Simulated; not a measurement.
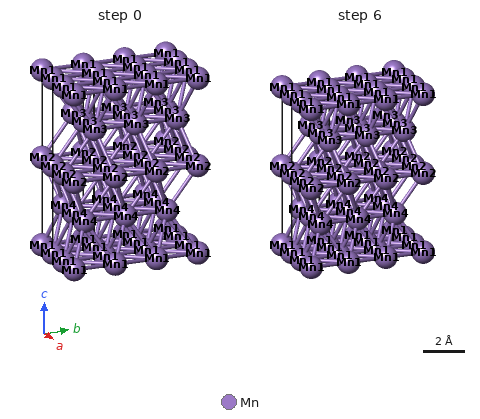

The structure of a crystal of Mn (built on the dhcp_194 type) (coarse preliminary run) before (left) and after (right) a relaxation, at one scale.

A ball-and-stick model of the cell of the calculation, repeated 3 × 3 × 1 with one cell outlined, seen slightly off an axis.

Case: dhcp type (P6_3/mmc, No. 194).

All numbers below come from an electronic-structure code, DFT PBEsol, scalar-relativistic, plane waves, PAW.

Input
```yaml
crystal:
  lattice:
    - [2.7123478499, 0.0, 0.0]
    - [-1.3561739249, 2.3489621419, 0.0]
    - [0.0, 0.0, 8.7478571597]
  atoms:
    - { symbol: Mn, position: [0.0, 0.0, 0.0], spin: 3.13 }
    - { symbol: Mn, position: [0.0, 0.0, 0.5], spin: 3.13 }
    - { symbol: Mn, position: [0.3333333333, 0.6666666667, 0.75], spin: -2.48 }
    - { symbol: Mn, position: [0.6666666667, 0.3333333333, 0.25], spin: -2.48 }
basis:
  ecutwfc: 420
kpoints:
  mp_grid: { grid: [9, 9, 2] }
hamiltonian:
  xc: pbesol
scf:
  occupations: { method: gaussian, width: 0.1 }
  lower_state_search: "off"
output:
  forces: true
  stress: true
  eigenvalues: true
  populations: true
magnetization:
  spin_polarized: true
relax:
  adjacent_minimum: "off"
  f_tol: 0.04
  max_steps: 70
  cell: { stress_tol: 0.4 }
```

### What changed between the two?

The energy falls by 502 meV per atom in 5 accepted moves (6 points after the start). All forces vanish by symmetry, so only the cell relaxes. Pressure: −24.17 GPa at the start and 0.03 GPa at the end. The SCF was repeated once at an unchanged geometry on a basis and grid sized afresh for the cell, which shifted the energy by 0.7 meV per atom at most. The atoms keep their places relative to the cell (all moves are under 0.005 Å). The drawn cell changes as follows: a = b 2.712 → 2.457 Å (−9.4 %), c 8.748 → 7.903 Å (−9.7 %); the volume changes by −25.8 %. Near-neighbour distances that change, for instance: Mn1–Mn3 2.690 → 2.432 Å, Mn1–Mn1 2.712 → 2.457 Å. The space group stays P6_3/mmc (No. 194). The program noted that the starting moments weren't kept. The run may lie on a higher electronic state than the lowest, so the end point isn't shown to be the ground-state structure.

Timing: the PBEsol cell relaxation behind this (4 atoms in its input) took 87 s of wall time on one thread (processor not recorded). The program was a development build.
